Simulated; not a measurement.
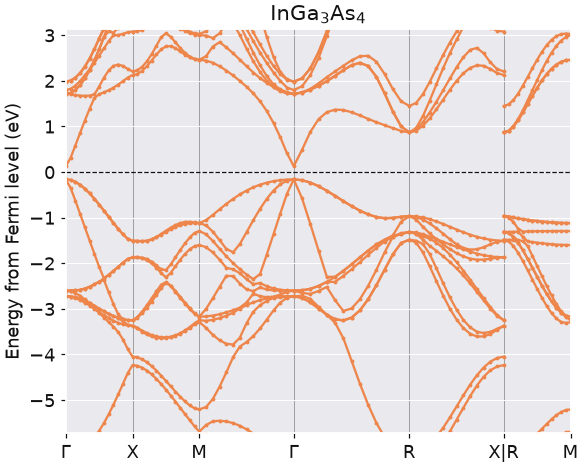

Band structure. Energies are counted from the Fermi level.

> Which Bravais lattice do the labels of the path belong to?

A simple cubic lattice: the path Γ–X–M–Γ–R–X|R–M runs through the special points of its Brillouin zone.

System: InGa$_{3}$As$_{4}$, space group P-43m, 8 atoms in the cell.

Computed with an electronic-structure code: DFT r2SCAN, scalar-relativistic, plane waves, PAW, no spin polarisation, 6×6×6 k mesh, Gaussian smearing of 0.1 eV.

> Metal, semiconductor or insulator, and what is the gap?

A semiconductor. The gap along this path is 0.29 eV and direct: both edges lie at Γ.

> How many bands meet at the valence-band top?

Three bands meet at the valence-band top at Γ: it is triply degenerate (spin aside).

> What are the direct gaps at R, X and M?

The direct gaps are 1.83 eV at R, 3.63 eV at X and 3.58 eV at M.

> How much do the top valence band and the lowest conduction band disperse along the path?

The top valence band spans 1.4 eV and the lowest conduction band 2.6 eV.

The structure is an invented one, so it need not be a known or stable phase.

The r2SCAN single point behind this (8 atoms in its input) took 1.8 min of wall time on 4 threads of Arm Neoverse V1, with a peak memory of 1.6 GiB. Launch command: `dft run input.yaml --threads 4 --pin off --max-ram 8192MiB --backend cpu --events-out ev --progress --plain --runs-dir out`. The host was shared, and the program was a development build.
